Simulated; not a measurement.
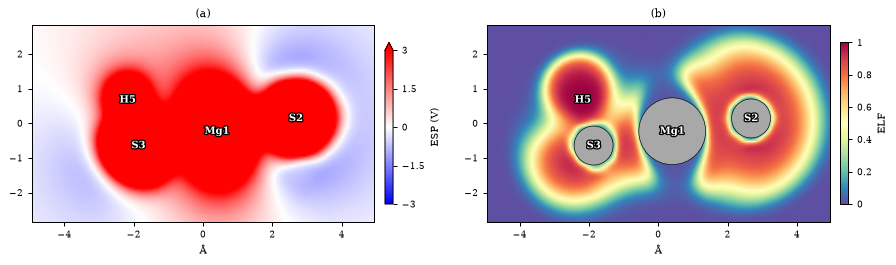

*H₂MgS₂. (a) molecular electrostatic potential; (b) electron localisation function on the plane of atoms Mg1, S3 and H5. Grey discs cover the atomic cores in the ELF map.*

Geometry: PBE0-D4/def2-SVP.

The calculation used an electronic-structure code, isolated molecule in a Gaussian basis; Kohn-Sham density functional theory, functional PBE0.

The calculation's input:

```
basis:
  gaussian: {orbitals: def2-TZVPD}
crystal:
  periodic: [false, false, false]
  atoms:
    - {symbol: Mg, position_ang: [-0.447374, 0.140097, 0.258620]}
    - {symbol: S, position_ang: [-2.630198, -0.052804, -0.459792]}
    - {symbol: S, position_ang: [1.716252, 0.370125, 1.022739]}
    - {symbol: H, position_ang: [-2.295082, 0.116152, -1.759927]}
    - {symbol: H, position_ang: [1.980261, -0.950993, 0.895498]}
hamiltonian: {xc: {name: PBE0}}
output: {forces: true, orbitals: {seedname: orbitals}}
```

Run with:

```sh
dft run input.yaml --threads 2 --pin off --max-ram 5220MiB --events-out events.jsonl --progress --plain --runs-dir runs
```

**Read the bonding off the picture.**

The section cuts through Mg, S and H sites. Mg–S (2.31 Å): the ELF peaks at about 0.90 in the valence shell of S, 1.0 Å from its nucleus, and falls to about 0.05 next to Mg (an ionic contact with no shared pair). S–H (1.35 Å): the ELF climbs to about 1 towards the hydrogen, as it does in any bond to H. Outside the dense part of the molecule the potential is most negative (−1.0 V) near S2 and S3.

Timing: the run behind this (5 atoms in its input) took 3.3 s of wall time on 2 threads of Arm Neoverse V1. The host was shared with other jobs. The program was a development build.
